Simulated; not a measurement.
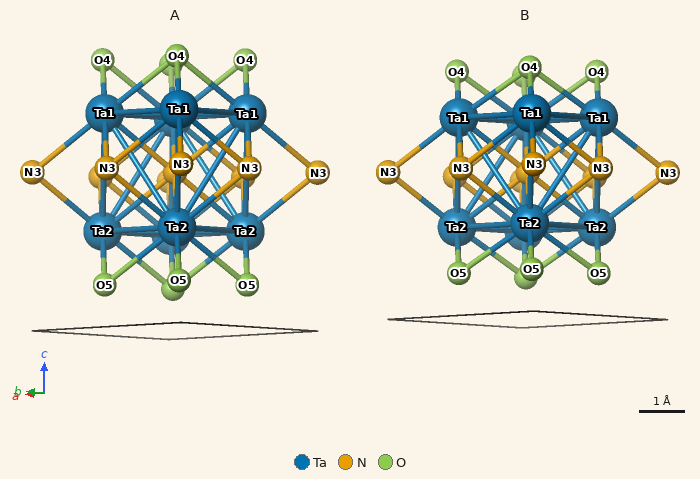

Two geometries of a slab of composition Ta$_{2}$NO$_{2}$ (coarse preliminary run), drawn at one scale. One is the start of a relaxation, the other its converged end. Style: ball-and-stick. Shown: the 2 × 2 repeat of the cell, outlined in the plane, without the vacuum, from a free direction.

These are results of DFT PBE+D3(BJ), scalar-relativistic, plane waves, PAW, not measurements. Set-up: plane-wave cutoff 420 eV; k-point mesh 9 × 9 × 1; occupations gaussian; smearing width 0.1 eV; no spin polarisation; cell and atoms relaxed; force threshold 0.05 eV/Å; at most 80 steps.

> Which of the two is the end point?

Structure B is the relaxed one. The largest moves relative to the cell and the layer's centre, 0.26 Å, are those of O4 and O5. O4 goes along the normal (−c). By element the largest moves are O 0.26 Å, Ta 0.09 Å. N stays in place. In the plane the drawn cell goes a 6.362 → 6.234 Å (−2.0 %), b 6.362 → 6.234 Å (−2.0 %). Among the contacts that change: Ta1–Ta2 3.155 → 2.988 Å, Ta1–O4 2.224 → 2.103 Å, Ta1–N3 2.240 → 2.159 Å, Ta1–Ta1 3.181 → 3.117 Å. Among the angles between lasting bonds that change: Ta2–O5–Ta2 91.3° → 95.6°. Over 6 accepted moves (8 points after the start) the energy falls by 0.989 eV per cell of the calculation. The largest force component goes from 2.9 to 0.0034 eV/Å. The SCF was repeated twice at an unchanged geometry on a basis and grid sized afresh for the cell, which shifted the energy by 7.1 meV per cell of the calculation at most.

Limits of the set-up: the cell has an odd number of electrons but was run without spin polarisation.

The PBE+D3(BJ) cell relaxation behind this (5 atoms in its input) needed 66 s of wall time on one thread (processor not recorded). The program was a development build.
